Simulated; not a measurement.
# CsPbCl3 (model cell, started as cubic perovskite with Pb in the octahedra): following an unstable mode, part 3 of 3

Which phase does CsPbCl3 (model cell, started as cubic perovskite with Pb in the octahedra) fall into along its unstable mode, and how much energy does it gain?

DFT PBEsol, scalar-relativistic, plane waves, PAW; PAW set soft_1.

So far. Step 5 (Energy along the mode, all amplitudes (two of the runs …): The lowest of the steps tried is at 0.45 Å, 10.2 meV/atom below the parent; the bottom of the well need not coincide with a step. Step 7 (The new phase in its own primitive cell): The largest force component left is 0.34 meV/Å and the pressure is -0.003 GPa, within the tolerances set. The cell now holds 34.62 Å³/atom. The relaxed cell has a = 7.982, c = 18.825 Å (conventional setting).

**8. Modes of the new phase, k-mesh 6×6×6**

A relaxed structure may still be a saddle point, so its zone-centre modes are computed. The response to a homogeneous field gives the Born charges and the dielectric tensor.

Contents of input.yaml:

```yaml
crystal:
  lattice:
    - [3.9908654115, 2.3041272196, 6.2750799021]
    - [-3.9908654115, 2.3041272196, 6.2750799021]
    - [0.0, -4.6082544393, 6.2750799021]
  atoms:
    - { symbol: Cs, position: [0.75, 0.75, 0.75] }
    - { symbol: Cs, position: [0.25, 0.25, 0.25] }
    - { symbol: Pb, position: [0.5, 0.5, 0.5] }
    - { symbol: Pb, position: [0.0, 0.0, 0.0] }
    - { symbol: Cl, position: [0.1842145152, 0.75, 0.3157854848] }
    - { symbol: Cl, position: [0.8157854848, 0.25, 0.6842145152] }
    - { symbol: Cl, position: [0.6842145152, 0.8157854848, 0.25] }
    - { symbol: Cl, position: [0.3157854848, 0.1842145152, 0.75] }
    - { symbol: Cl, position: [0.25, 0.6842145152, 0.8157854848] }
    - { symbol: Cl, position: [0.75, 0.3157854848, 0.1842145152] }
kpoints:
  mp_grid: { grid: [6, 6, 6] }
hamiltonian:
  xc: pbesol
  pseudopotentials: { kind: paw, paw: { folder: soft_1 }, xc_functional: pbe }
scf:
  occupations: { method: fixed }
output:
  eigenvalues: true
phonons:
  method: dfpt
  dielectric: true
  rigid_motions: translations
```

On the command line:

```bash
$ dft run input.yaml --threads 4 --pin off --max-ram 16384MiB --backend cpu --events-out ev --progress --plain --runs-dir out
```

Numbers of over 12 decimals in the logs are rounded to 6 here.

Output:

```text
[...]
Crystal: 10 atoms, lattice volume = 346.214 Å³
Basis set: ecut = 420 eV, 6735 PW (Γ), exchange–correlation on 108×108×108 points (8 copies of the dense FFT grid, shifted against one another)
Bands: 54, of which v1, the nominal top of the filled ones, is band 44 counted from 1 (43 counted from 0)
Symmetry: 12 space group operations
k-points: 112 of 216 (irreducible under 1 space group operation, time reversal used)
[...]
SCF iter   1: F=—  HF=-41068.538941 eV  |F-HF|=—  |Δ(HF+E_count)|=         —  Δρ=2.50e-2  dr2=5.11e0  ethr=3.10e-3  ⟨swp⟩=6.1  Hψ=23314  notcnv=0  defer=792
[...]
SCF iter  10: F=-41066.088565 eV  HF=-41066.088565 eV  |F-HF|=1.16e-10  |Δ(HF+E_count)|=   1.24e-9  Δρ=1.19e-7  dr2=6.35e-11  ethr=1.00e-12  ⟨swp⟩=19.7  Hψ=56362  notcnv=0
SCF 1 converged in 10 iterations: F = -41066.088565 eV  dr2 = 6.35e-11
[...]
NSCF: frozen V_eff on 6 k-points
DFPT response loops at Γ: preconditioner auto → Resta (q_TF=auto, 2.171 Å⁻¹)  ε∞=5.3 (no band partly filled); β = 1.00, the filter's whole step (`scf.mixing.beta` (0.50) is not read by the response loops at its default; to damp them type it under 1.00, their step now; it binds the ground state too); Broyden in place of MSR1
── the response to a field inside a basis, on 6×6×6 k-points: an SCF that follows is theirs, and a resumed run solves both again ──
Bands: 45, of which v1, the nominal top of the filled ones, is band 44 counted from 1 (43 counted from 0)
k-points: 28 of 216
[...]
Eigensolver: Dense (28 Hₖ)
SCF iter   1: F=—  HF=-41065.710267 eV  |F-HF|=—  |Δ(HF+E_count)|=         —  Δρ=4.18e-4  dr2=2.31e-4  ethr=1.00e-1
[...]
SCF iter   5: F=-41065.710409 eV  HF=-41065.710409 eV  |F-HF|=6.86e-9  |Δ(HF+E_count)|=   5.12e-7  Δρ=1.03e-6  dr2=7.78e-9  ethr=3.74e-10
SCF 1 converged in 5 iterations: F = -41065.710409 eV  dr2 = 7.78e-9
[...]
SCF converged after 10 iterations
Free energy (F): -41066.088565 eV
[...]
Internal energy: -41066.088565 eV  (E = F + TS)
E sigma→0 (E₀):  -41066.088565 eV
Fermi energy:    3.778220 eV
[...]
--- Band table (eV; the first three rows and the last of 112) ---
  k-point 0: bands = [... 40 lower, 1.8327, 1.8327, 1.9079, 3.7782, 5.8969, 6.0331, 6.0331, 7.6615, ... 6 higher]
  k-point 1: bands = [... 40 lower, 1.8064, 1.8184, 1.9222, 3.4167, 6.1296, 6.2870, 6.3898, 7.8541, ... 6 higher]
  k-point 2: bands = [... 40 lower, 1.7500, 1.7866, 1.9461, 2.7148, 6.7248, 6.9369, 7.1317, 8.1362, ... 6 higher]
  k-point 111: bands = [... 40 lower, 1.5999, 1.5999, 2.2217, 2.2217, 7.6776, 7.6776, 7.8556, 7.8556, ... 6 higher]
--- Phonons (Γ-DFPT): 6 representative perturbations + reference, on 112 of 216 k-points (Σ response iterations 20) ---
  k mesh reduced under 1 symmetry operation, with k and −k counted as one. Each operation leaves every solved perturbation unchanged. A smaller set is not considered because the run solves the response to a homogeneous field
  ASR residual: 5.373e-5 → 0.000e0 eV/Å²; symmetrization residual: 2.291e-5 eV/Å²
  ASR residual per site (eV/Å²): 5.37e-5 5.37e-5 1.16e-5 1.16e-5 3.35e-5 3.35e-5 4.21e-5 4.21e-5 3.35e-5 3.35e-5
  Γ frequencies (cm⁻¹): -24.40 -24.40 -18.14 0.00 0.00 0.00 15.29 20.27 20.27 47.48 49.36 49.36 50.06 50.06 74.98 76.44 76.44 76.99 77.87 100.28 102.30 102.30 104.06 104.06 115.48 120.14 120.14 203.78 203.78 248.57
  ε∞ (high-frequency dielectric tensor):
        3.956556     0.000000     0.000000
        0.000000     3.956556     0.000000
       -0.000000     0.000000     3.821465
  softest optical mode at Γ: -24.40 cm⁻¹; the repairs (sum rule, projections) moved no ω² at Γ by more than (2.42 cm⁻¹)²
  Born effective charges Z* (e; rows j = field, columns β = displacement):
    site 0:
         1.33666   -0.00000    0.00000
         0.00000    1.33666    0.00000
        -0.00000    0.00000    1.25093
    site 1:
         1.33666   -0.00000   -0.00000
        -0.00000    1.33666    0.00000
        -0.00000    0.00000    1.25093
    site 2:
         3.92473    0.42310    0.00000
        -0.42310    3.92473    0.00000
        -0.00000    0.00000    3.57408
    site 3:
         3.92473   -0.42310   -0.00000
         0.42310    3.92473    0.00000
         0.00000    0.00000    3.57408
    site 4:
        -2.22181    0.81062   -1.10330
         0.81062   -1.28578    0.63699
        -1.17443    0.67806   -1.60834
    site 5:
        -2.22181    0.81062   -1.10330
         0.81062   -1.28578    0.63699
        -1.17443    0.67806   -1.60834
    site 6:
        -0.81777   -0.00000    0.00000
        -0.00000   -2.68982   -1.27399
        -0.00000   -1.35611   -1.60834
    site 7:
        -0.81777   -0.00000   -0.00000
         0.00000   -2.68982   -1.27399
        -0.00000   -1.35611   -1.60834
    site 8:
        -2.22181   -0.81062    1.10330
        -0.81062   -1.28578    0.63699
         1.17443    0.67806   -1.60834
    site 9:
        -2.22181   -0.81062    1.10330
        -0.81062   -1.28578    0.63699
         1.17443    0.67806   -1.60834
  Z* charge neutrality: 2.566e-2 e pre-enforcement
  solved inside a basis spanned on kpoints, on 6×6×6 k-points, its susceptibility summed on 10×10×10: ε∞ is read to err by 9.8e-3, Z* by 2.2e-2 e (field_mesh: kpoints solves on kpoints); Z* is corrected for what the basis lacks
  optical modes at Γ without the LO–TO term, one row a degenerate level:
      ω (cm⁻¹)  modes    IR ((D/Å)²/amu)
        -24.40      2             0.0000
        -18.14      1             1.0083
         15.29      1             0.0000
         20.27      2             1.7844
         47.48      1             0.0057
         49.36      2             0.8256
         50.06      2             0.0000
[...]
optical modes at Γ + LO–TO along q̂ = [1.0000, 0.0000, 0.0000]:
      ω (cm⁻¹)  modes    IR ((D/Å)²/amu)
[...]
optical modes at Γ + LO–TO along q̂ = [0.0000, 1.0000, 0.0000]:
      ω (cm⁻¹)  modes    IR ((D/Å)²/amu)
[...]
optical modes at Γ + LO–TO along q̂ = [0.0000, 0.0000, 1.0000]:
      ω (cm⁻¹)  modes    IR ((D/Å)²/amu)
[...]
50.06      2             0.0000
         74.98      1             0.0000
         76.44      2             4.8584
         76.99      1             0.0000
         77.87      1             0.0000
        100.28      1             0.0000
        102.30      2             0.4839
        104.06      2             0.0000
        120.14      2            37.4291
        203.78      2             0.0000
        214.89      1            20.5845
        248.57      1             0.0000
```

It took 15 min on 4 threads of Arm Neoverse V1, shared host; peak memory 8.1 GiB.

This step gave:

```yaml
sum_rule_residual_before_enforcement: 5.37e-5 eV/Å²
miss_of_the_charge_sum_rule: 0.02566 e
estimated_error_of_the_dielectric_tensor: 0.009750
estimated_error_of_the_born_charges: 0.02243 e
point_group: -3m
highest_optical_mode_at_the_zone_centre_no_lo_to_term: 248.6 cm⁻¹
lowest_optical_zone_centre_mode: -24.4 cm⁻¹
mean_high_frequency_dielectric_constant: 3.912
largest_born_charge_third_of_the_trace: 3.808 e
top_of_the_zone_centre_spectrum_with_the_field: 248.6 cm⁻¹
```

Without the LO-TO term. Patterns of degenerate modes are one choice out of their space. The modes at Γ (shares of kinetic energy by element, %) (negative means imaginary):

```
mode  frequency (cm⁻¹)  symmetry  Cs %  Pb %  Cl %
   1             -24.4        Eg    15     0    85
   2             -24.4        Eg    15     0    85
   3             -18.1       A2u    52     3    45
   4               0.0  acoustic    30    46    24
   5               0.0  acoustic    30    46    24
   6               0.0  acoustic    30    46    24
   7              15.3       A2g    96     0     4
   8              20.3        Eu    23     4    73
   9              20.3        Eu    23     4    73
  10              47.5       A2u    18    34    48
  11              49.4        Eu    33    38    29
  12              49.4        Eu    33    38    29
  13              50.1        Eg    84     0    16
  14              50.1        Eg    84     0    16
  15              75.0       A1g     0     0   100
  16              76.4        Eu    14    33    53
  17              76.4        Eu    14    33    53
  18              77.0       A1u     0    42    58
  19              77.9       A2g     4     0    96
  20             100.3       A1u     0    58    42
  21             102.3        Eu     1    67    33
  22             102.3        Eu     1    67    33
  23             104.1        Eg     1     0    99
  24             104.1        Eg     1     0    99
  25             115.5       A2u     0    17    83
  26             120.1        Eu     0    11    89
  27             120.1        Eu     0    11    89
  28             203.8        Eg     0     0   100
  29             203.8        Eg     0     0   100
  30             248.6       A2g     0     0   100
```

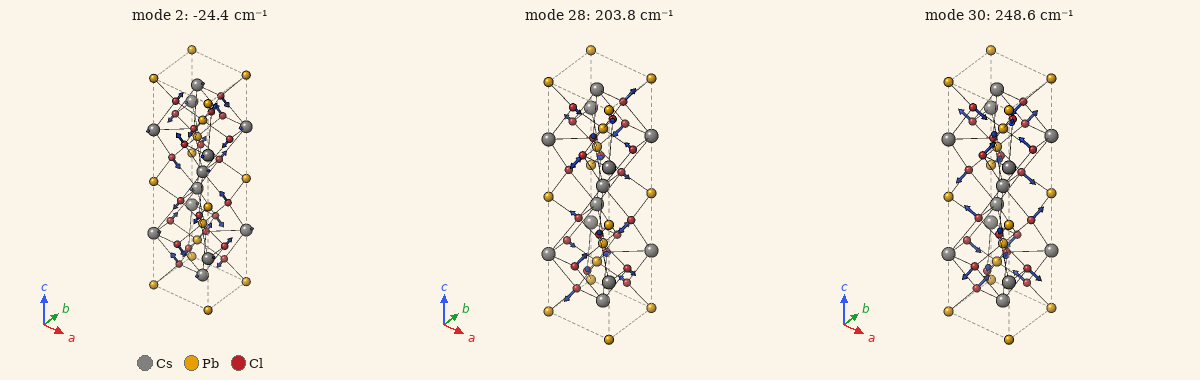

Displacement patterns of modes 2, 28 and 30 at Γ; arrows are exaggerated. Bonds to atoms that aren't drawn are left out. Some periodic images of atoms are drawn too.

Optical modes at the zone centre, without and with the macroscopic field of the longitudinal modes; each column is sorted by frequency, so a row need not hold one and the same mode. Modes with and without the field, by row:

```
rank among optical modes  no field (cm⁻¹)  q along (1, 0, 0) (cm⁻¹)  q along (0, 0, 1) (cm⁻¹)
                       1            -24.4                     -24.4                     -24.4
                       2            -24.4                     -24.4                     -24.4
                       3            -18.1                     -18.1                      12.2
                       4             15.3                      15.3                      15.3
                       5             20.3                      20.3                      20.3
                       6             20.3                      27.1                      20.3
                       7             47.5                      47.5                      47.5
                       8             49.4                      49.4                      49.4
                       9             49.4                      50.1                      49.4
                      10             50.1                      50.1                      50.1
                      11             50.1                        51                      50.1
                      12               75                        75                        75
                      13             76.4                      76.4                      76.4
                      14             76.4                        77                      76.4
                      15               77                      77.9                        77
                      16             77.9                      81.8                      77.9
                      17            100.3                     100.3                     100.3
                      18            102.3                     102.3                     102.3
                      19            102.3                     102.5                     102.3
                      20            104.1                     104.1                     104.1
                      21            104.1                     104.1                     104.1
                      22            115.5                     115.5                     120.1
                      23            120.1                     120.1                     120.1
                      24            120.1                     203.8                     203.8
                      25            203.8                     203.8                     203.8
                      26            203.8                       220                     214.9
                      27            248.6                     248.6                     248.6
```

Born charge (rows field, columns displacement) (e), principal values of the symmetric part by kind of site:

```
atom  atoms with these values    low  middle   high   mean
 Cs1                        2   1.25    1.34   1.34   1.31
 Pb3                        2   3.57    3.92   3.92   3.81
 Cl5                        6  -3.57   -0.82  -0.73  -1.71
```

In full for Pb3:

```
 3.92  0.42  0.00
-0.42  3.92  0.00
 0.00  0.00  3.57
```

High-frequency dielectric tensor:

```
3.96 0.00 0.00
0.00 3.96 0.00
0.00 0.00 3.82
```

Transverse modes; imaginary modes are left out. Lines of the infrared spectrum (strongest = 100):

```
position (cm⁻¹)  relative intensity
             15                 0.0
             20                 4.8
             48                 0.0
             49                 2.2
             50                 0.0
             75                 0.0
             76                  13
             77                 0.0
             78                 0.0
            100                 0.0
            102                 1.3
            104                 0.0
            116                  53
            120                 100
            204                 0.0
            249                 0.0
```

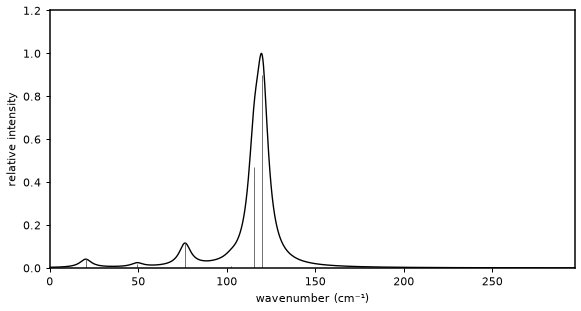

The infrared spectrum, broadened with Lorentzians of width 8 cm⁻¹; bars mark the lines.

Before it was imposed, the acoustic sum rule was missed by 5.4e-5 eV/Å² and the charge sum rule by 0.026 e. Small misses are needed for a sound result but don't prove that mesh and cutoff are converged. The lowest optical mode is imaginary, 24.4i cm⁻¹, so the energy falls along it.

**9. Summary of results**

```yaml
unstable_mode_of_the_parent: q = (-0.5, -0.5, -0.5), 48i cm⁻¹
depth_at_the_lowest_point_sampled: 10.2 meV/atom
largest_atomic_shift_at_that_point: 0.45 Å
space_group_reached_within_0p01_a: R-3c
energy_gained_over_the_parent_first_relaxation_on_the_mesh_of_the_frozen_mode: 12.4 meV/atom
volume_per_atom_phase_reached: 34.6 Å³
gap_on_the_k_mesh_phase_reached: 2.12 eV
lowest_optical_zone_centre_mode_phase_reached: -24.4 cm⁻¹
highest_optical_mode_at_the_zone_centre_no_lo_to_term_phase_reached: 249 cm⁻¹
```

Along this mode the structure falls into R-3c, 12.4 meV/atom below the parent. At the parent's cell the well is 10.20 meV/atom deep on the steps tried, with its lowest point at a shift of 0.45 Å. Relaxing atoms and cell changes the gain by +2.20 meV/atom against the lowest step (energies at zero smearing). The new phase still has an imaginary mode at the zone centre of its cell, so it is a saddle point on the way to a lower structure. Of the 4 patterns followed to their end from this parent, this one ends 2.12 meV/atom above the lowest, I4/mcm. Each path keeps the symmetry of its pattern, so a lower phase may lie along a pattern not tried. Spin-orbit coupling is left out, which can matter for the heavy elements here. The PAW files were made for PBE and serve the other functionals too. The starting cell was built on a prototype and not taken from a measurement, so the phase need not exist.

[Logs are printed without paths, hosts, clocks, repeated set-up lines and the standing remarks that a program may print on its own settings, such as how far it seeks lower states.]

[Hosts, paths, dates, database ids (printed as entryN), source tags and the programs' standing remarks are cut or masked in the printed files.]
